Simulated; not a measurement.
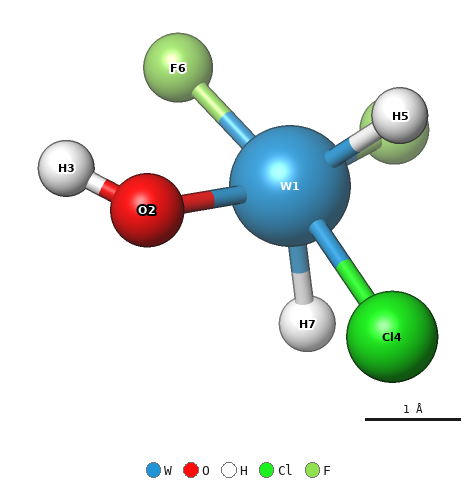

Figure 1. The structure as given in the input (ball-and-stick view, seen at a tilt; atoms are numbered from 1 in the order of the input). Sticks mark near contacts. Bond lengths as drawn: Cl–W 2.36 Å, F–W 1.86 to 1.89 Å, H–O 0.97 Å, H–W 1.67 Å and O–W 1.86 Å.

**Molecular dynamics, with input and output: WH$_{3}$ClOF$_{2}$ (part 1 of 3)**

- system: WH$_{3}$ClOF$_{2}$
- method: RKS PBE0-D4/def2-SVP

It belongs to a series of runs on one base structure; here: dynamics from the start. Figures and captions count atoms from 1; the log counts them from 0 in places.

Input file
```yaml
crystal:
  periodic: [false, false, false]
  atoms:
    - { symbol: W, position_ang: [-0.070243, -0.020139, 0.033218] }
    - { symbol: O, position_ang: [-0.195921, -0.11158, 1.88965] }
    - { symbol: H, position_ang: [-1.018346, -0.162131, 2.395638] }
    - { symbol: Cl, position_ang: [2.271711, 0.020022, 0.337035] }
    - { symbol: H, position_ang: [0.540245, 1.48926, -0.338766] }
    - { symbol: F, position_ang: [-1.95533, -0.008713, 0.221496] }
    - { symbol: H, position_ang: [0.600611, -1.483799, -0.40979] }
    - { symbol: F, position_ang: [-0.542227, -0.004319, -1.761381] }
basis:
  gaussian: { orbitals: def2-SVP }
hamiltonian:
  xc: pbe0
  dispersion: d4
md:
  timestep: 0.25
  n_steps: 166
  ensemble: nve
  temperature: 2000.0
  initial_velocities: maxwell_boltzmann
  seed: 665335
```

Machine: 4 threads of Arm Neoverse V2, 24 GiB of memory available, shared host.

Command:
```bash
dft run input.yaml --threads 4 --pin off --max-ram 5120MiB --backend cpu --events-out ev --progress --plain --runs-dir out
```

Log
```
Engine: dft, aarch64-unknown-linux-gnu
Functional definition: PBE0
  parameter a = 0.25
  parameter kappa = 0.804
  parameter beta = 0.06672455060314922
  exchange = (1 - a)*pbe_x(kappa = kappa, mu = beta*pi^2/3) + a*exact_x
  correlation = pbe_c(beta = beta)
1114 factors; integrals over basis functions are off by at most 2.1e-4 eV
mean field evaluation 1: about -21851.3593 eV, gradient 6.7e1 eV
mean field evaluation 2: about -21766.5400 eV, gradient 2.2e2 eV
mean field evaluation 4: about -21858.9046 eV, gradient 1.8e1 eV
mean field evaluation 8: about -21859.5592 eV, gradient 5.8e-1 eV
mean field evaluation 16: about -21859.5600 eV, gradient 1.5e-4 eV
mean field -21859.55995644 eV, -803.3240114574 hartree, gradient 5.4e-5 eV, S^2 0.000000; 0 other end points of the search recorded, 0 dependent functions left out
the calculation of the forces begins
reference -21859.56000789 eV, -803.3240133480 hartree; 30, 30 occupied and 77, 77 virtual orbitals, 1114 factors
md step     0: t =     0.00 fs  T =  2000.0 K  F+E_penalty+E_count = -21859.72256998 eV  E_kin = 1.551120 eV  conserved = -21858.17144999 eV  (32 SCF iters)
these checks for a lower state are left out or cut short: starts, cluster_reference, orbital_swaps, neighbouring_geometries, increment
1114 factors; integrals over basis functions are off by at most 2.1e-4 eV
mean field -21859.55244596 eV, -803.3237354522 hartree, gradient 2.1e-5 eV, S^2 0.000000; 0 other end points of the search recorded, 0 dependent functions left out
the calculation of the forces begins
reference -21859.55249735 eV, -803.3237373408 hartree; 30, 30 occupied and 77, 77 virtual orbitals, 1114 factors
md step     1: t =     0.25 fs  T =  1989.9 K  F+E_penalty+E_count = -21859.71470209 eV  E_kin = 1.543320 eV  conserved = -21858.17138198 eV  (37 SCF iters, 9 dispersion substeps)
[... from here on the SCF iterations and repeated set-up lines of each step are left out, up to the last step ...]
md step     2: t =     0.50 fs  T =  1960.3 K  F+E_penalty+E_count = -21859.69158057 eV  E_kin = 1.520327 eV  conserved = -21858.17125402 eV  (37 SCF iters, 9 dispersion substeps)
md step     3: t =     0.75 fs  T =  1913.5 K  F+E_penalty+E_count = -21859.65510197 eV  E_kin = 1.484015 eV  conserved = -21858.17108677 eV  (37 SCF iters, 9 dispersion substeps)
md step     4: t =     1.00 fs  T =  1852.7 K  F+E_penalty+E_count = -21859.60780293 eV  E_kin = 1.436902 eV  conserved = -21858.17090064 eV  (38 SCF iters, 9 dispersion substeps)
md step     5: t =     1.25 fs  T =  1781.7 K  F+E_penalty+E_count = -21859.55255035 eV  E_kin = 1.381839 eV  conserved = -21858.17071178 eV  (37 SCF iters, 9 dispersion substeps)
md step     6: t =     1.50 fs  T =  1704.3 K  F+E_penalty+E_count = -21859.49228169 eV  E_kin = 1.321749 eV  conserved = -21858.17053264 eV  (38 SCF iters, 9 dispersion substeps)
md step     7: t =     1.75 fs  T =  1623.9 K  F+E_penalty+E_count = -21859.42980386 eV  E_kin = 1.259431 eV  conserved = -21858.17037241 eV  (38 SCF iters, 9 dispersion substeps)
md step     8: t =     2.00 fs  T =  1543.9 K  F+E_penalty+E_count = -21859.36764790 eV  E_kin = 1.197412 eV  conserved = -21858.17023572 eV  (38 SCF iters, 9 dispersion substeps)
md step     9: t =     2.25 fs  T =  1467.1 K  F+E_penalty+E_count = -21859.30797648 eV  E_kin = 1.137850 eV  conserved = -21858.17012634 eV  (37 SCF iters, 9 dispersion substeps)
md step    10: t =     2.50 fs  T =  1395.7 K  F+E_penalty+E_count = -21859.25252241 eV  E_kin = 1.082476 eV  conserved = -21858.17004595 eV  (37 SCF iters, 9 dispersion substeps)
md step    11: t =     2.75 fs  T =  1331.4 K  F+E_penalty+E_count = -21859.20255504 eV  E_kin = 1.032560 eV  conserved = -21858.16999546 eV  (38 SCF iters, 9 dispersion substeps)
md step    12: t =     3.00 fs  T =  1275.1 K  F+E_penalty+E_count = -21859.15886213 eV  E_kin = 0.988887 eV  conserved = -21858.16997494 eV  (38 SCF iters, 9 dispersion substeps)
md step    13: t =     3.25 fs  T =  1227.2 K  F+E_penalty+E_count = -21859.12174533 eV  E_kin = 0.951760 eV  conserved = -21858.16998521 eV  (38 SCF iters, 9 dispersion substeps)
md step    14: t =     3.50 fs  T =  1187.5 K  F+E_penalty+E_count = -21859.09102143 eV  E_kin = 0.920998 eV  conserved = -21858.17002392 eV  (38 SCF iters, 9 dispersion substeps)
md step    15: t =     3.75 fs  T =  1155.2 K  F+E_penalty+E_count = -21859.06604538 eV  E_kin = 0.895956 eV  conserved = -21858.17008968 eV  (39 SCF iters, 9 dispersion substeps)
md step    16: t =     4.00 fs  T =  1128.9 K  F+E_penalty+E_count = -21859.04574594 eV  E_kin = 0.875568 eV  conserved = -21858.17017810 eV  (39 SCF iters, 9 dispersion substeps)
md step    17: t =     4.25 fs  T =  1106.8 K  F+E_penalty+E_count = -21859.02869707 eV  E_kin = 0.858414 eV  conserved = -21858.17028279 eV  (34 SCF iters, 9 dispersion substeps)
md step    18: t =     4.50 fs  T =  1086.7 K  F+E_penalty+E_count = -21859.01322932 eV  E_kin = 0.842836 eV  conserved = -21858.17039371 eV  (38 SCF iters, 9 dispersion substeps)
md step    19: t =     4.75 fs  T =  1066.5 K  F+E_penalty+E_count = -21858.99759576 eV  E_kin = 0.827099 eV  conserved = -21858.17049668 eV  (37 SCF iters, 9 dispersion substeps)
md step    20: t =     5.00 fs  T =  1043.9 K  F+E_penalty+E_count = -21858.98019664 eV  E_kin = 0.809622 eV  conserved = -21858.17057415 eV  (38 SCF iters, 9 dispersion substeps)
md step    21: t =     5.25 fs  T =  1017.6 K  F+E_penalty+E_count = -21858.95985264 eV  E_kin = 0.789245 eV  conserved = -21858.17060717 eV  (38 SCF iters, 9 dispersion substeps)
md step    22: t =     5.50 fs  T =   987.0 K  F+E_penalty+E_count = -21858.93609394 eV  E_kin = 0.765515 eV  conserved = -21858.17057920 eV  (38 SCF iters, 9 dispersion substeps)
md step    23: t =     5.75 fs  T =   952.8 K  F+E_penalty+E_count = -21858.90940391 eV  E_kin = 0.738921 eV  conserved = -21858.17048263 eV  (38 SCF iters, 9 dispersion substeps)
md step    24: t =     6.00 fs  T =   916.8 K  F+E_penalty+E_count = -21858.88132635 eV  E_kin = 0.711003 eV  conserved = -21858.17032297 eV  (38 SCF iters, 9 dispersion substeps)
md step    25: t =     6.25 fs  T =   882.2 K  F+E_penalty+E_count = -21858.85435265 eV  E_kin = 0.684227 eV  conserved = -21858.17012566 eV  (38 SCF iters, 9 dispersion substeps)
md step    26: t =     6.50 fs  T =   853.1 K  F+E_penalty+E_count = -21858.83152608 eV  E_kin = 0.661593 eV  conserved = -21858.16993287 eV  (38 SCF iters, 9 dispersion substeps)
md step    27: t =     6.75 fs  T =   833.0 K  F+E_penalty+E_count = -21858.81579985 eV  E_kin = 0.646007 eV  conserved = -21858.16979324 eV  (38 SCF iters, 9 dispersion substeps)
md step    28: t =     7.00 fs  T =   824.6 K  F+E_penalty+E_count = -21858.80929398 eV  E_kin = 0.639544 eV  conserved = -21858.16975024 eV  (38 SCF iters, 9 dispersion substeps)
md step    29: t =     7.25 fs  T =   828.9 K  F+E_penalty+E_count = -21858.81266118 eV  E_kin = 0.642839 eV  conserved = -21858.16982253 eV  (38 SCF iters, 9 dispersion substeps)
md step    30: t =     7.50 fs  T =   844.3 K  F+E_penalty+E_count = -21858.82479615 eV  E_kin = 0.654796 eV  conserved = -21858.17000027 eV  (38 SCF iters, 9 dispersion substeps)
md step    31: t =     7.75 fs  T =   867.4 K  F+E_penalty+E_count = -21858.84298499 eV  E_kin = 0.672738 eV  conserved = -21858.17024708 eV  (38 SCF iters, 9 dispersion substeps)
md step    32: t =     8.00 fs  T =   893.5 K  F+E_penalty+E_count = -21858.86344805 eV  E_kin = 0.692934 eV  conserved = -21858.17051407 eV  (38 SCF iters, 9 dispersion substeps)
md step    33: t =     8.25 fs  T =   917.2 K  F+E_penalty+E_count = -21858.88208234 eV  E_kin = 0.711328 eV  conserved = -21858.17075481 eV  (38 SCF iters, 9 dispersion substeps)
md step    34: t =     8.50 fs  T =   933.8 K  F+E_penalty+E_count = -21858.89517412 eV  E_kin = 0.724238 eV  conserved = -21858.17093627 eV  (38 SCF iters, 9 dispersion substeps)
md step    35: t =     8.75 fs  T =   939.8 K  F+E_penalty+E_count = -21858.89990995 eV  E_kin = 0.728866 eV  conserved = -21858.17104433 eV  (35 SCF iters, 9 dispersion substeps)
md step    36: t =     9.00 fs  T =   932.9 K  F+E_penalty+E_count = -21858.89461452 eV  E_kin = 0.723534 eV  conserved = -21858.17108049 eV  (38 SCF iters, 9 dispersion substeps)
md step    37: t =     9.25 fs  T =   912.5 K  F+E_penalty+E_count = -21858.87874890 eV  E_kin = 0.707693 eV  conserved = -21858.17105623 eV  (38 SCF iters, 9 dispersion substeps)
md step    38: t =     9.50 fs  T =   879.1 K  F+E_penalty+E_count = -21858.85275003 eV  E_kin = 0.681763 eV  conserved = -21858.17098659 eV  (38 SCF iters, 9 dispersion substeps)
md step    39: t =     9.75 fs  T =   834.1 K  F+E_penalty+E_count = -21858.81780440 eV  E_kin = 0.646918 eV  conserved = -21858.17088595 eV  (38 SCF iters, 9 dispersion substeps)
md step    40: t =    10.00 fs  T =   779.9 K  F+E_penalty+E_count = -21858.77562411 eV  E_kin = 0.604858 eV  conserved = -21858.17076590 eV  (38 SCF iters, 9 dispersion substeps)
md step    41: t =    10.25 fs  T =   719.0 K  F+E_penalty+E_count = -21858.72826309 eV  E_kin = 0.557629 eV  conserved = -21858.17063399 eV  (38 SCF iters, 9 dispersion substeps)
md step    42: t =    10.50 fs  T =   654.4 K  F+E_penalty+E_count = -21858.67798596 eV  E_kin = 0.507491 eV  conserved = -21858.17049485 eV  (38 SCF iters, 9 dispersion substeps)
md step    43: t =    10.75 fs  T =   589.0 K  F+E_penalty+E_count = -21858.62717922 eV  E_kin = 0.456827 eV  conserved = -21858.17035185 eV  (37 SCF iters, 9 dispersion substeps)
md step    44: t =    11.00 fs  T =   526.2 K  F+E_penalty+E_count = -21858.57828495 eV  E_kin = 0.408077 eV  conserved = -21858.17020810 eV  (37 SCF iters, 9 dispersion substeps)
md step    45: t =    11.25 fs  T =   468.9 K  F+E_penalty+E_count = -21858.53373654 eV  E_kin = 0.363668 eV  conserved = -21858.17006830 eV  (37 SCF iters, 9 dispersion substeps)
md step    46: t =    11.50 fs  T =   420.3 K  F+E_penalty+E_count = -21858.49587518 eV  E_kin = 0.325936 eV  conserved = -21858.16993936 eV  (37 SCF iters, 9 dispersion substeps)
md step    47: t =    11.75 fs  T =   383.0 K  F+E_penalty+E_count = -21858.46683522 eV  E_kin = 0.297005 eV  conserved = -21858.16983068 eV  (37 SCF iters, 9 dispersion substeps)
md step    48: t =    12.00 fs  T =   359.3 K  F+E_penalty+E_count = -21858.44839530 eV  E_kin = 0.278642 eV  conserved = -21858.16975362 eV  (36 SCF iters, 9 dispersion substeps)
md step    49: t =    12.25 fs  T =   350.8 K  F+E_penalty+E_count = -21858.44180518 eV  E_kin = 0.272085 eV  conserved = -21858.16971990 eV  (37 SCF iters, 9 dispersion substeps)
md step    50: t =    12.50 fs  T =   358.3 K  F+E_penalty+E_count = -21858.44761145 eV  E_kin = 0.277872 eV  conserved = -21858.16973936 eV  (37 SCF iters, 9 dispersion substeps)
md step    51: t =    12.75 fs  T =   381.3 K  F+E_penalty+E_count = -21858.46551733 eV  E_kin = 0.295700 eV  conserved = -21858.16981714 eV  (38 SCF iters, 9 dispersion substeps)
md step    52: t =    13.00 fs  T =   418.2 K  F+E_penalty+E_count = -21858.49431804 eV  E_kin = 0.324367 eV  conserved = -21858.16995097 eV  (39 SCF iters, 9 dispersion substeps)
md step    53: t =    13.25 fs  T =   466.5 K  F+E_penalty+E_count = -21858.53195166 eV  E_kin = 0.361823 eV  conserved = -21858.17012876 eV  (39 SCF iters, 9 dispersion substeps)
md step    54: t =    13.50 fs  T =   522.7 K  F+E_penalty+E_count = -21858.57569548 eV  E_kin = 0.405367 eV  conserved = -21858.17032884 eV  (34 SCF iters, 9 dispersion substeps)
md step    55: t =    13.75 fs  T =   582.8 K  F+E_penalty+E_count = -21858.62250835 eV  E_kin = 0.451987 eV  conserved = -21858.17052136 eV  (37 SCF iters, 9 dispersion substeps)
md step    56: t =    14.00 fs  T =   643.2 K  F+E_penalty+E_count = -21858.66948828 eV  E_kin = 0.498815 eV  conserved = -21858.17067378 eV  (38 SCF iters, 9 dispersion substeps)
md step    57: t =    14.25 fs  T =   700.9 K  F+E_penalty+E_count = -21858.71436483 eV  E_kin = 0.543607 eV  conserved = -21858.17075810 eV  (38 SCF iters, 9 dispersion substeps)
md step    58: t =    14.50 fs  T =   754.5 K  F+E_penalty+E_count = -21858.75590930 eV  E_kin = 0.585149 eV  conserved = -21858.17076047 eV  (37 SCF iters, 9 dispersion substeps)
md step    59: t =    14.75 fs  T =   803.9 K  F+E_penalty+E_count = -21858.79412417 eV  E_kin = 0.623436 eV  conserved = -21858.17068863 eV  (37 SCF iters, 9 dispersion substeps)
md step    60: t =    15.00 fs  T =   850.4 K  F+E_penalty+E_count = -21858.83010324 eV  E_kin = 0.659529 eV  conserved = -21858.17057384 eV  (38 SCF iters, 9 dispersion substeps)
md step    61: t =    15.25 fs  T =   896.2 K  F+E_penalty+E_count = -21858.86554070 eV  E_kin = 0.695076 eV  conserved = -21858.17046439 eV  (38 SCF iters, 9 dispersion substeps)
md step    62: t =    15.50 fs  T =   943.3 K  F+E_penalty+E_count = -21858.90199762 eV  E_kin = 0.731588 eV  conserved = -21858.17040939 eV  (38 SCF iters, 9 dispersion substeps)
md step    63: t =    15.75 fs  T =   992.5 K  F+E_penalty+E_count = -21858.94016095 eV  E_kin = 0.769720 eV  conserved = -21858.17044050 eV  (37 SCF iters, 9 dispersion substeps)
md step    64: t =    16.00 fs  T =  1042.9 K  F+E_penalty+E_count = -21858.97936705 eV  E_kin = 0.808807 eV  conserved = -21858.17056036 eV  (38 SCF iters, 9 dispersion substeps)
md step    65: t =    16.25 fs  T =  1091.9 K  F+E_penalty+E_count = -21859.01757272 eV  E_kin = 0.846832 eV  conserved = -21858.17074068 eV  (37 SCF iters, 9 dispersion substeps)
md step    66: t =    16.50 fs  T =  1135.8 K  F+E_penalty+E_count = -21859.05178422 eV  E_kin = 0.880850 eV  conserved = -21858.17093413 eV  (38 SCF iters, 9 dispersion substeps)
md step    67: t =    16.75 fs  T =  1170.4 K  F+E_penalty+E_count = -21859.07877184 eV  E_kin = 0.907678 eV  conserved = -21858.17109335 eV  (38 SCF iters, 9 dispersion substeps)
md step    68: t =    17.00 fs  T =  1192.2 K  F+E_penalty+E_count = -21859.09580734 eV  E_kin = 0.924624 eV  conserved = -21858.17118310 eV  (38 SCF iters, 9 dispersion substeps)
md step    69: t =    17.25 fs  T =  1199.2 K  F+E_penalty+E_count = -21859.10121295 eV  E_kin = 0.930024 eV  conserved = -21858.17118925 eV  (38 SCF iters, 9 dispersion substeps)
md step    70: t =    17.50 fs  T =  1190.7 K  F+E_penalty+E_count = -21859.09460690 eV  E_kin = 0.923491 eV  conserved = -21858.17111617 eV  (37 SCF iters, 9 dispersion substeps)
md step    71: t =    17.75 fs  T =  1168.0 K  F+E_penalty+E_count = -21859.07686287 eV  E_kin = 0.905882 eV  conserved = -21858.17098053 eV  (38 SCF iters, 9 dispersion substeps)
md step    72: t =    18.00 fs  T =  1133.5 K  F+E_penalty+E_count = -21859.04986989 eV  E_kin = 0.879065 eV  conserved = -21858.17080505 eV  (38 SCF iters, 9 dispersion substeps)
md step    73: t =    18.25 fs  T =  1090.3 K  F+E_penalty+E_count = -21859.01619571 eV  E_kin = 0.845584 eV  conserved = -21858.17061167 eV  (35 SCF iters, 9 dispersion substeps)
md step    74: t =    18.50 fs  T =  1042.2 K  F+E_penalty+E_count = -21858.97874502 eV  E_kin = 0.808326 eV  conserved = -21858.17041894 eV  (38 SCF iters, 9 dispersion substeps)
md step    75: t =    18.75 fs  T =   993.1 K  F+E_penalty+E_count = -21858.94046286 eV  E_kin = 0.770222 eV  conserved = -21858.17024056 eV  (38 SCF iters, 9 dispersion substeps)
```

The PBE0-D4/def2-SVP dynamics run behind this (8 atoms in its input) needed 4.3 min on 4 threads of Arm Neoverse V2. The machine was shared with other jobs. The program was a development build.
